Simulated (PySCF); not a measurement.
## Geometry relaxation of PH3S (part 1 of 5)

PH3S, computed with PBE0/SBKJC, RKS, dispersion D3(op), core potentials sbkjc, C-PCM solvent cyclohexane (PySCF 2.14.0).

The geometry: force field.

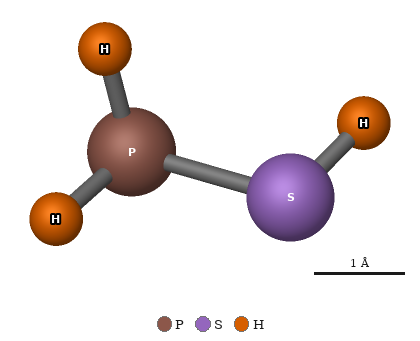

*The structure as given in the input (ball-and-stick view, seen at a tilt).*

Bond lengths as drawn: H–P 1.33 to 1.40 Å, H–S 1.33 Å and P–S 2.12 Å.

### Input (job.py)
```python
from pyscf import gto, dft, solvent
from pyscf.geomopt.geometric_solver import kernel as optimise

mol = gto.Mole()
mol.atom = [
    ('P', (-0.608100, -0.477700, 0.376100)),
    ('S', (0.410700, 1.191000, -0.440000)),
    ('H', (0.317600, -1.419200, 0.234000)),
    ('H', (-1.268300, -0.814100, -0.814000)),
    ('H', (1.198000, 1.446400, 0.602400)),
]
mol.basis = 'sbkjc'
mol.max_memory = 1860
mol.spin = 0
mol.verbose = 3
mol.ecp = {'P': 'sbkjc', 'S': 'sbkjc'}
mol.charge = 0
mol.build()

myscf = dft.RKS(mol, xc='pbe0')
myscf = myscf.density_fit()
myscf = myscf.PCM()
myscf.with_solvent.method = 'C-PCM'
myscf.with_solvent.eps = 2.0165  # cyclohexane
myscf.disp = 'd3op'
converged, mol_eq = optimise(myscf, maxsteps=100, convergence_set='GAU_TIGHT')
print('converged:', converged)
print(mol_eq.tostring())

myscf.reset(mol_eq)
mol = mol_eq
myscf.kernel()
energy = myscf.e_tot
print('E(%s) = %.9f' % ('PBE0', energy))
```

Run as:
```bash
OMP_NUM_THREADS=1 python job.py
```

### Log
```
#|     Arguments passed to driver run_optimizer():      |#
convergence_set           GAU_TIGHT
customengine              <pyscf.geomopt.geometric_solver.PySCFEngine object>
maxiter                   100
----------------------------------------------------------
Custom engine selected.
Bonds will be generated from interatomic distances less than 1.20 times sum of covalent radii
15 internal coordinates being used (instead of 15 Cartesians)
Internal coordinate system (atoms numbered from 1):
Distance 1-2
Distance 1-3
Distance 1-4
Distance 2-5
Angle 2-1-3
Angle 2-1-4
Angle 3-1-4
Angle 1-2-5
Dihedral 3-1-2-5
Dihedral 4-1-2-5
Translation-X 1-5
Translation-Y 1-5
Translation-Z 1-5
Rotation-A 1-5
Rotation-B 1-5
Rotation-C 1-5
<class 'geometric.internal.Distance'> : 4
<class 'geometric.internal.Angle'> : 4
<class 'geometric.internal.Dihedral'> : 2
<class 'geometric.internal.TranslationX'> : 1
<class 'geometric.internal.TranslationY'> : 1
<class 'geometric.internal.TranslationZ'> : 1
<class 'geometric.internal.RotationA'> : 1
<class 'geometric.internal.RotationB'> : 1
<class 'geometric.internal.RotationC'> : 1
> ===== Optimization Info: ====
> Job type: Energy minimization
> Maximum number of optimization cycles: 100
> Initial / maximum trust radius (Angstrom): 0.100 / 0.300
> Convergence Criteria:
> Will converge when all 5 criteria are reached:
>  |Delta-E| < 1.00e-06
>  RMS-Grad  < 1.00e-05
>  Max-Grad  < 1.50e-05
>  RMS-Disp  < 4.00e-05
>  Max-Disp  < 6.00e-05
> === End Optimization Info ===

Geometry optimization cycle 1
Cartesian coordinates (Angstrom)
 Atom        New coordinates             dX        dY        dZ
   P  -0.608100  -0.477700   0.376100    0.000000  0.000000  0.000000
   S   0.410700   1.191000  -0.440000   -0.000000  0.000000  0.000000
   H   0.317600  -1.419200   0.234000    0.000000  0.000000  0.000000
   H  -1.268300  -0.814100  -0.814000    0.000000  0.000000  0.000000
   H   1.198000   1.446400   0.602400    0.000000  0.000000  0.000000

WARN: Mole.unit (angstrom) is changed to Bohr

WARN: PCM is an experimental feature. It is still in testing.
Features and APIs may be changed in the future.

WARN: Even tempered Gaussians are generated as DF auxbasis for  S H P

converged SCF energy = -18.3788418413729
--------------- PCMDFRKS_Scanner (+PCM) gradients ---------------
         x                y                z
0 P     0.0618440156    -0.0069804841    -0.0463283736
1 S    -0.0129042443    -0.0369063694     0.0435543163
2 H    -0.0473066844     0.0478668242     0.0068875557
3 H     0.0130030066     0.0037045310     0.0181342574
4 H    -0.0146361937    -0.0076850143    -0.0222483452
----------------------------------------------
cycle 1: E = -18.3788418414  dE = -18.3788  norm(grad) = 0.123701
Step    0 : Gradient = 5.532e-02/7.759e-02 (rms/max) Energy = -18.3788418414
Hessian Eigenvalues: 2.30000e-02 5.00000e-02 5.00000e-02 ... 2.39111e-01 2.71522e-01 2.74076e-01

Geometry optimization cycle 2
Cartesian coordinates (Angstrom)
 Atom        New coordinates             dX        dY        dZ
   P  -0.640622  -0.499856   0.386111   -0.032522 -0.022156  0.010011
   S   0.466156   1.238771  -0.471038    0.055456  0.047771 -0.031038
   H   0.351119  -1.544819   0.241785    0.033519 -0.125619  0.007785
   H  -1.351478  -0.826474  -0.835226   -0.083178 -0.012374 -0.021226
   H   1.224729   1.558797   0.636889    0.026729  0.112397  0.034489

WARN: PCM is an experimental feature. It is still in testing.
Features and APIs may be changed in the future.

WARN: Even tempered Gaussians are generated as DF auxbasis for  S H P

converged SCF energy = -18.3968839346821
--------------- PCMDFRKS_Scanner (+PCM) gradients ---------------
         x                y                z
0 P     0.0120230149     0.0068332108    -0.0160593179
1 S    -0.0080578547    -0.0101033420     0.0124335237
2 H    -0.0051367036     0.0042084556     0.0035857252
3 H     0.0000794644    -0.0008637268     0.0036642456
4 H     0.0010913094    -0.0000749763    -0.0036255159
----------------------------------------------
cycle 2: E = -18.3968839347  dE = -0.0180421  norm(grad) = 0.0292612
Step    1 : Displace = 9.694e-02/1.303e-01 (rms/max) Trust = 1.000e-01 (=) Grad = 1.309e-02/2.119e-02 (rms/max) E (change) = -18.3968839347 (-1.804e-02) Quality = 1.006
Hessian Eigenvalues: 2.28236e-02 4.99993e-02 5.00000e-02 ... 2.22438e-01 2.71904e-01 2.88415e-01

Geometry optimization cycle 3
Cartesian coordinates (Angstrom)
 Atom        New coordinates             dX        dY        dZ
   P  -0.640108  -0.510706   0.426639    0.000514 -0.010850  0.040528
   S   0.511641   1.212911  -0.510439    0.045485 -0.025860 -0.039402
   H   0.354342  -1.568789   0.210193    0.003223 -0.023970 -0.031591
   H  -1.349591  -0.794029  -0.818002    0.001887  0.032445  0.017224
   H   1.173669   1.587055   0.650214   -0.051060  0.028258  0.013325

WARN: PCM is an experimental feature. It is still in testing.
Features and APIs may be changed in the future.

WARN: Even tempered Gaussians are generated as DF auxbasis for  S H P

converged SCF energy = -18.3988048908057
--------------- PCMDFRKS_Scanner (+PCM) gradients ---------------
         x                y                z
0 P     0.0020135104     0.0042576844    -0.0018341191
1 S    -0.0045203595    -0.0032649545     0.0012264163
2 H     0.0002944617    -0.0001007906     0.0005960742
3 H     0.0011136778     0.0002941457    -0.0004339724
4 H     0.0010969849    -0.0011857566     0.0004458857
----------------------------------------------
cycle 3: E = -18.3988048908  dE = -0.00192096  norm(grad) = 0.00793217
Step    2 : Displace = 5.011e-02/6.619e-02 (rms/max) Trust = 1.414e-01 (+) Grad = 3.547e-03/5.709e-03 (rms/max) E (change) = -18.3988048908 (-1.921e-03) Quality = 1.223
Hessian Eigenvalues: 1.64626e-02 4.99897e-02 5.00000e-02 ... 2.21845e-01 2.71914e-01 2.92749e-01

Geometry optimization cycle 4
Cartesian coordinates (Angstrom)
 Atom        New coordinates             dX        dY        dZ
   P  -0.627003  -0.524159   0.435981    0.013105 -0.013453  0.009341
   S   0.574749   1.189252  -0.522898    0.063109 -0.023659 -0.012458
   H   0.342457  -1.602395   0.179835   -0.011885 -0.033606 -0.030359
   H  -1.373216  -0.787034  -0.795243   -0.023624  0.006995  0.022760
   H   1.133095   1.650760   0.660931   -0.040573  0.063705  0.010717

WARN: PCM is an experimental feature. It is still in testing.
Features and APIs may be changed in the future.

WARN: Even tempered Gaussians are generated as DF auxbasis for  S H P

converged SCF energy = -18.3993717656945
--------------- PCMDFRKS_Scanner (+PCM) gradients ---------------
         x                y                z
0 P    -0.0022586825     0.0011986448     0.0018136731
1 S    -0.0007420126     0.0010518810    -0.0009803485
2 H     0.0013933572    -0.0012861036    -0.0002952172
3 H     0.0004492698    -0.0004988266    -0.0009903414
4 H     0.0011568817    -0.0004668046     0.0004518456
----------------------------------------------
cycle 4: E = -18.3993717657  dE = -0.000566875  norm(grad) = 0.00439551
Step    3 : Displace = 5.341e-02/7.539e-02 (rms/max) Trust = 2.000e-01 (+) Grad = 1.966e-03/3.135e-03 (rms/max) E (change) = -18.3993717657 (-5.669e-04) Quality = 1.374
Hessian Eigenvalues: 7.57921e-03 4.99906e-02 5.00000e-02 ... 2.38967e-01 2.72200e-01 2.97045e-01

Geometry optimization cycle 5
Cartesian coordinates (Angstrom)
 Atom        New coordinates             dX        dY        dZ
   P  -0.598420  -0.538827   0.443169    0.028583 -0.014669  0.007188
   S   0.650462   1.149966  -0.531298    0.075713 -0.039286 -0.008400
   H   0.327729  -1.642487   0.147389   -0.014728 -0.040092 -0.032446
   H  -1.394757  -0.760090  -0.764468   -0.021542  0.026944  0.030775
   H   1.065231   1.717963   0.663858   -0.067864  0.067203  0.002928

WARN: PCM is an experimental feature. It is still in testing.
Features and APIs may be changed in the future.

WARN: Even tempered Gaussians are generated as DF auxbasis for  S H P

converged SCF energy = -18.3997509631826
--------------- PCMDFRKS_Scanner (+PCM) gradients ---------------
         x                y                z
0 P    -0.0035250906    -0.0014599844     0.0030757926
1 S     0.0014329816     0.0033189323    -0.0021822599
2 H     0.0012309076    -0.0012839084    -0.0002492553
3 H     0.0001930567    -0.0002106228    -0.0008785354
4 H     0.0006667960    -0.0003658866     0.0002331596
----------------------------------------------
cycle 5: E = -18.3997509632  dE = -0.000379197  norm(grad) = 0.00682359
Step    4 : Displace = 6.717e-02/9.374e-02 (rms/max) Trust = 2.828e-01 (+) Grad = 3.052e-03/4.901e-03 (rms/max) E (change) = -18.3997509632 (-3.792e-04) Quality = 1.494
Hessian Eigenvalues: 3.41570e-03 4.99977e-02 5.00000e-02 ... 2.67045e-01 2.78494e-01 2.89649e-01

Geometry optimization cycle 6
Cartesian coordinates (Angstrom)
 Atom        New coordinates             dX        dY        dZ
   P  -0.555905  -0.556118   0.450045    0.042515 -0.017291  0.006876
   S   0.758531   1.086413  -0.520647    0.108069 -0.063552  0.010651
   H   0.304861  -1.689390   0.101835   -0.022869 -0.046903 -0.045554
   H  -1.415694  -0.715942  -0.721159   -0.020936  0.044148  0.043308
   H   0.958746   1.801775   0.648725   -0.106485  0.083812 -0.015134

WARN: PCM is an experimental feature. It is still in testing.
Features and APIs may be changed in the future.

WARN: Even tempered Gaussians are generated as DF auxbasis for  S H P

converged SCF energy = -18.4001215956913
--------------- PCMDFRKS_Scanner (+PCM) gradients ---------------
         x                y                z
0 P    -0.0030786861    -0.0032850553     0.0022957551
1 S     0.0023797640     0.0038248690    -0.0020875966
2 H     0.0002672942    -0.0004498286     0.0001521014
3 H     0.0002258143     0.0001859855    -0.0002180619
4 H     0.0002050738    -0.0002772903    -0.0001422010
----------------------------------------------
cycle 6: E = -18.4001215957  dE = -0.000370633  norm(grad) = 0.00712465
Step    5 : Displace = 9.546e-02/1.326e-01 (rms/max) Trust = 3.000e-01 (+) Grad = 3.186e-03/5.054e-03 (rms/max) E (change) = -18.4001215957 (-3.706e-04) Quality = 1.405
Hessian Eigenvalues: 2.38597e-03 4.99978e-02 5.00000e-02 ... 2.50239e-01 2.72539e-01 2.94829e-01

Geometry optimization cycle 7
Cartesian coordinates (Angstrom)
 Atom        New coordinates             dX        dY        dZ
   P  -0.527169  -0.564083   0.453588    0.028736 -0.007965  0.003543
   S   0.835435   1.035328  -0.494988    0.076904 -0.051085  0.025659
   H   0.290493  -1.711912   0.069120   -0.014367 -0.022521 -0.032715
   H  -1.425222  -0.683091  -0.692631   -0.009528  0.032851  0.028528
   H   0.877229   1.850708   0.623770   -0.081518  0.048933 -0.024954

WARN: PCM is an experimental feature. It is still in testing.
Features and APIs may be changed in the future.

WARN: Even tempered Gaussians are generated as DF auxbasis for  S H P

converged SCF energy = -18.400303163864
--------------- PCMDFRKS_Scanner (+PCM) gradients ---------------
         x                y                z
0 P    -0.0014490744    -0.0025783383     0.0006012935
1 S     0.0015737978     0.0022181012    -0.0010293456
2 H    -0.0003262410     0.0003750667     0.0003584860
3 H     0.0002151617     0.0002193041     0.0002752796
4 H    -0.0000152969    -0.0002338675    -0.0002055184
----------------------------------------------
cycle 7: E = -18.4003031639  dE = -0.000181568  norm(grad) = 0.00426714
Step    6 : Displace = 6.837e-02/9.403e-02 (rms/max) Trust = 3.000e-01 (=) Grad = 1.908e-03/3.018e-03 (rms/max) E (change) = -18.4003031639 (-1.816e-04) Quality = 1.316
Hessian Eigenvalues: 2.32975e-03 4.99906e-02 4.99997e-02 ... 2.24781e-01 2.72376e-01 2.95366e-01

Geometry optimization cycle 8
Cartesian coordinates (Angstrom)
 Atom        New coordinates             dX        dY        dZ
   P  -0.519356  -0.563474   0.454264    0.007813  0.000609  0.000676
   S   0.855976   1.017005  -0.482618    0.020542 -0.018324  0.012371
   H   0.287802  -1.714872   0.058935   -0.002692 -0.002961 -0.010186
   H  -1.426977  -0.674597  -0.686171   -0.001755  0.008494  0.006461
   H   0.853502   1.862915   0.614448   -0.023727  0.012207 -0.009322

WARN: PCM is an experimental feature. It is still in testing.
Features and APIs may be changed in the future.

WARN: Even tempered Gaussians are generated as DF auxbasis for  S H P

converged SCF energy = -18.4003401422031
--------------- PCMDFRKS_Scanner (+PCM) gradients ---------------
         x                y                z
0 P    -0.0002584027    -0.0008517741    -0.0000179298
1 S     0.0004742312     0.0004796183    -0.0002277836
2 H    -0.0002218859     0.0004066009     0.0001411909
3 H     0.0000599735     0.0000430243     0.0001742148
4 H    -0.0000547239    -0.0000774598    -0.0000693450
----------------------------------------------
cycle 8: E = -18.4003401422  dE = -3.69783e-05  norm(grad) = 0.00125838
Step    7 : Displace = 1.989e-02/2.855e-02 (rms/max) Trust = 3.000e-01 (=) Grad = 5.628e-04/8.903e-04 (rms/max) E (change) = -18.4003401422 (-3.698e-05) Quality = 1.125
Hessian Eigenvalues: 2.75730e-03 4.99085e-02 4.99989e-02 ... 2.24218e-01 2.72722e-01 2.89308e-01

Geometry optimization cycle 9
Cartesian coordinates (Angstrom)
 Atom        New coordinates             dX        dY        dZ
   P  -0.520862  -0.561512   0.453326   -0.001506  0.001962 -0.000938
   S   0.848497   1.019854  -0.484369   -0.007480  0.002849 -0.001751
   H   0.289184  -1.713206   0.061043    0.001382  0.001666  0.002108
   H  -1.426220  -0.677488  -0.688970    0.000757 -0.002891 -0.002799
   H   0.860387   1.859317   0.617801    0.006886 -0.003598  0.003353

WARN: PCM is an experimental feature. It is still in testing.
Features and APIs may be changed in the future.

WARN: Even tempered Gaussians are generated as DF auxbasis for  S H P

converged SCF energy = -18.4003437822845
--------------- PCMDFRKS_Scanner (+PCM) gradients ---------------
         x                y                z
0 P    -0.0000131863    -0.0001586074     0.0000312083
1 S     0.0000748734     0.0000259493    -0.0000335173
2 H    -0.0000598323     0.0001422011     0.0000119237
3 H    -0.0000074792    -0.0000163572     0.0000047356
4 H     0.0000044259     0.0000068031    -0.0000140639
----------------------------------------------
cycle 9: E = -18.4003437823  dE = -3.64008e-06  norm(grad) = 0.000241371
Step    8 : Displace = 5.821e-03/7.938e-03 (rms/max) Trust = 3.000e-01 (=) Grad = 1.079e-04/1.622e-04 (rms/max) E (change) = -18.4003437823 (-3.640e-06) Quality = 1.173
Hessian Eigenvalues: 2.51810e-03 4.91760e-02 4.99985e-02 ... 2.24596e-01 2.71545e-01 2.79965e-01

Geometry optimization cycle 10
Cartesian coordinates (Angstrom)
 Atom        New coordinates             dX        dY        dZ
   P  -0.521092  -0.561124   0.452736   -0.000230  0.000388 -0.000590
   S   0.845835   1.021591  -0.485114   -0.002661  0.001738 -0.000745
   H   0.289750  -1.713216   0.061796    0.000567 -0.000010  0.000754
   H  -1.425731  -0.678178  -0.690015    0.000489 -0.000691 -0.001045
   H   0.862297   1.857888   0.619406    0.001909 -0.001429  0.001605

WARN: PCM is an experimental feature. It is still in testing.
Features and APIs may be changed in the future.

WARN: Even tempered Gaussians are generated as DF auxbasis for  S H P

converged SCF energy = -18.4003440464999
--------------- PCMDFRKS_Scanner (+PCM) gradients ---------------
         x                y                z
0 P     0.0000137155    -0.0000004314     0.0000189401
1 S    -0.0000046312    -0.0000158687    -0.0000004948
2 H    -0.0000085101     0.0000124504     0.0000025956
3 H    -0.0000109781    -0.0000036306    -0.0000109581
4 H     0.0000090915     0.0000074832    -0.0000098312
----------------------------------------------
cycle 10: E = -18.4003440465  dE = -2.64215e-07  norm(grad) = 3.92911e-05
Step    9 : Displace = 2.045e-03/3.032e-03 (rms/max) Trust = 3.000e-01 (=) Grad = 1.757e-05/2.339e-05 (rms/max) E (change) = -18.4003440465 (-2.642e-07) Quality = 1.103
Hessian Eigenvalues: 2.41540e-03 4.29991e-02 4.99990e-02 ... 2.22696e-01 2.70620e-01 2.81379e-01

Geometry optimization cycle 11
Cartesian coordinates (Angstrom)
 Atom        New coordinates             dX        dY        dZ
   P  -0.521085  -0.561193   0.452421    0.000006 -0.000069 -0.000315
   S   0.845365   1.022148  -0.485010   -0.000470  0.000557  0.000104
   H   0.290079  -1.713193   0.061633    0.000328  0.000023 -0.000163
   H  -1.425506  -0.678336  -0.690435    0.000224 -0.000157 -0.000420
   H   0.862293   1.857534   0.620184   -0.000004 -0.000354  0.000778

WARN: PCM is an experimental feature. It is still in testing.
Features and APIs may be changed in the future.

WARN: Even tempered Gaussians are generated as DF auxbasis for  S H P

converged SCF energy = -18.4003440803006
--------------- PCMDFRKS_Scanner (+PCM) gradients ---------------
         x                y                z
0 P     0.0000029181     0.0000196050     0.0000053618
1 S    -0.0000059689    -0.0000095971    -0.0000018415
2 H     0.0000019373    -0.0000104151     0.0000041656
3 H    -0.0000056039     0.0000000994     0.0000011278
4 H     0.0000054026     0.0000003160    -0.0000085790
----------------------------------------------
cycle 11: E = -18.4003440803  dE = -3.38007e-08  norm(grad) = 2.85989e-05
Step   10 : Displace = 3.666e-04/5.293e-04 (rms/max) Trust = 3.000e-01 (=) Grad = 1.279e-05/2.053e-05 (rms/max) E (change) = -18.4003440803 (-3.380e-08) Quality = 1.547
Hessian Eigenvalues: 2.36707e-03 1.13484e-02 4.99999e-02 ... 2.36750e-01 2.76102e-01 3.10944e-01
```

The PySCF run behind this (5 atoms in its input) needed 66 s on one thread of Arm Neoverse V2. The host was shared, so the time is rough.
